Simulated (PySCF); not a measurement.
# NMR shielding calculation, with input and output: C3H8F3GeN

C3H8F3GeN, SMILES C[N]([GeH3])CC(F)(F)F, computed with GIAO B3LYP/pcSseg-0 NMR shielding, non-relativistic, gas phase (PySCF 2.14.0).

The geometry comes from this level: GFN2-xTB. It belongs to a series of runs on one base structure; here: B3LYP/pcSseg-0; grid level 3; damp 0.2. Figures and captions count atoms from 1; the log counts them from 0 in places.

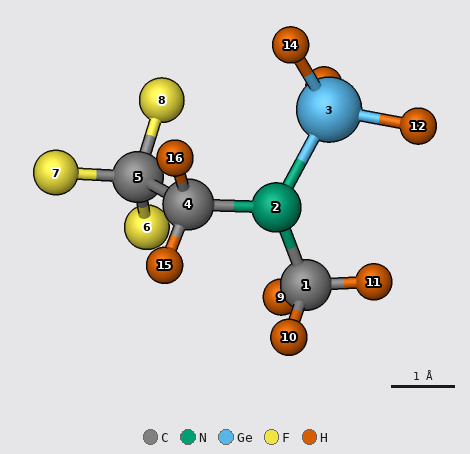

*The structure as given in the input (ball-and-stick view, seen at a tilt; atoms are numbered from 1 in the order of the input). Sticks mark near contacts.*

Bond lengths as drawn: C–C 1.53 Å, C–F 1.34 to 1.35 Å, C–H 1.09 to 1.10 Å, C–N 1.43 to 1.45 Å, Ge–H 1.49 to 1.50 Å and Ge–N 1.84 Å.

Input file:
```
{"job": {"kind": "nmr", "xc": "B3LYP", "basis": "pcSseg-0", "pop": false, "grid": 3, "scf": {"damp": 0.2}}, "charge": 0, "multiplicity": 1}
C      0.383059     1.727959     0.160276
N      0.624093     0.351652    -0.230421
Ge     1.416401    -0.782943     0.977886
C     -0.354961    -0.197312    -1.118049
C     -1.569314    -0.774081    -0.397860
F     -2.234639     0.122889     0.339553
F     -2.456580    -1.313238    -1.245024
F     -1.198459    -1.756292     0.450321
H     -0.533218     1.863691     0.743351
H      0.325334     2.358808    -0.730468
H      1.226804     2.057457     0.765846
H      2.690794    -0.079907     1.322884
H      0.642740    -1.050304     2.235942
H      1.659909    -2.041102     0.214567
H     -0.712021     0.556321    -1.827450
H      0.082460    -1.034654    -1.672765
```

The first line tells a small driver script what to run in PySCF; the rest is the geometry in Å.

Run on 1 CPU thread, shared host.

Command:
```bash
OMP_NUM_THREADS=1 python <driver script> task.json out
```

Output:
```
damping 0.20 in the first 6 cycles
final grid: 198152 points
cycle   1  E = -2546.8450166241  dE =  1.345e-03  |g| = 8.863e-01  |ddm| = 3.943e+00
cycle   2  E = -2546.8625463432  dE = -1.753e-02  |g| = 9.056e-01  |ddm| = 1.618e+00
cycle   3  E = -2546.8763390937  dE = -1.379e-02  |g| = 8.520e-01  |ddm| = 1.421e+00
cycle   4  E = -2546.8733418435  dE =  2.997e-03  |g| = 8.678e-01  |ddm| = 1.436e+00
cycle   5  E = -2546.8772869002  dE = -3.945e-03  |g| = 8.453e-01  |ddm| = 1.447e+00
cycle   6  E = -2546.6790296110  dE =  1.983e-01  |g| = 1.335e+00  |ddm| = 1.983e+00
cycle   7  E = -2546.3296461154  dE =  3.494e-01  |g| = 1.931e+00  |ddm| = 2.808e+00
cycle   8  E = -2546.9998176545  dE = -6.702e-01  |g| = 1.267e-01  |ddm| = 1.579e+00
cycle   9  E = -2547.0015924681  dE = -1.775e-03  |g| = 8.712e-02  |ddm| = 1.977e-01
cycle  10  E = -2547.0030699979  dE = -1.478e-03  |g| = 1.241e-02  |ddm| = 9.749e-02
cycle  11  E = -2547.0031036795  dE = -3.368e-05  |g| = 1.702e-03  |ddm| = 1.690e-02
cycle  12  E = -2547.0031042551  dE = -5.755e-07  |g| = 6.909e-04  |ddm| = 2.216e-03
cycle  13  E = -2547.0031043638  dE = -1.087e-07  |g| = 1.316e-04  |ddm| = 8.880e-04
cycle  14  E = -2547.0031043662  dE = -2.451e-09  |g| = 6.989e-05  |ddm| = 1.781e-04
cycle  15  E = -2547.0031043671  dE = -8.627e-10  |g| = 5.428e-06  |ddm| = 6.878e-05
converged SCF energy = -2547.0031043671

GIAO shielding tensors (ppm)
atom      isotropic    diamagn.    paramagn.     s11        s22        s33       span
  0 C      145.749     244.358     -98.609    119.095    128.144    190.009     70.914
  1 N      270.385     324.886     -54.501    225.425    280.684    305.045     79.621
  2 Ge    1609.608    2748.114   -1138.506   1485.691   1518.121   1825.013    339.322
  3 C      127.420     243.640    -116.220    105.519    121.511    155.231     49.712
  4 C       36.626     247.393    -210.766     30.084     38.449     41.347     11.263
  5 F      269.449     477.103    -207.653    181.788    284.024    342.536    160.748
  6 F      258.455     470.759    -212.304    169.964    273.402    331.997    162.033
  7 F      266.142     478.410    -212.268    172.186    289.174    337.066    164.880
  8 H       30.355      29.252       1.103     24.976     29.427     36.662     11.686
  9 H       30.550      29.841       0.710     25.939     27.268     38.443     12.504
 10 H       30.602      30.408       0.194     24.654     28.725     38.427     13.773
 11 H       28.678      30.751      -2.073     21.068     24.483     40.482     19.413
 12 H       28.457      29.848      -1.391     21.291     25.426     38.654     17.363
 13 H       28.782      30.716      -1.933     22.069     24.787     39.491     17.422
 14 H       29.927      30.092      -0.165     25.095     29.438     35.248     10.153
 15 H       29.599      30.065      -0.466     24.530     28.687     35.582     11.052
```

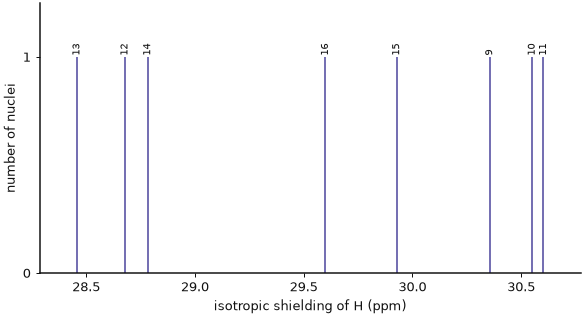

*Isotropic shieldings of the hydrogen nuclei in this fixed geometry, labelled by atom number; shielding grows to the right, so chemical shift grows to the left.*

The least shielded is H13 (28.5 ppm), the most shielded H11 (30.6 ppm).

Summary:

```csv
quantity,value
outcome,converged
total energy,−2547.003104 hartree
HOMO,−6.29 eV
LUMO,0.77 eV
dipole moment,1.53 D
"isotropic shielding, C",36.6 to 145.7 ppm
"isotropic shielding, N",270.4 ppm
"isotropic shielding, Ge",1609.6 ppm
"isotropic shielding, F",258.5 to 269.4 ppm
"isotropic shielding, H",28.5 to 30.6 ppm
wall time,19 s
peak memory,0.7 GiB
```

Remarks:

Settings chosen away from the usual ones: B3LYP/pcSseg-0; grid level 3; damp 0.2. Spin–orbit coupling is left out, which matters for the heavy atoms.

Hardware used: one thread of Arm Neoverse V1. The machine was shared with other jobs.
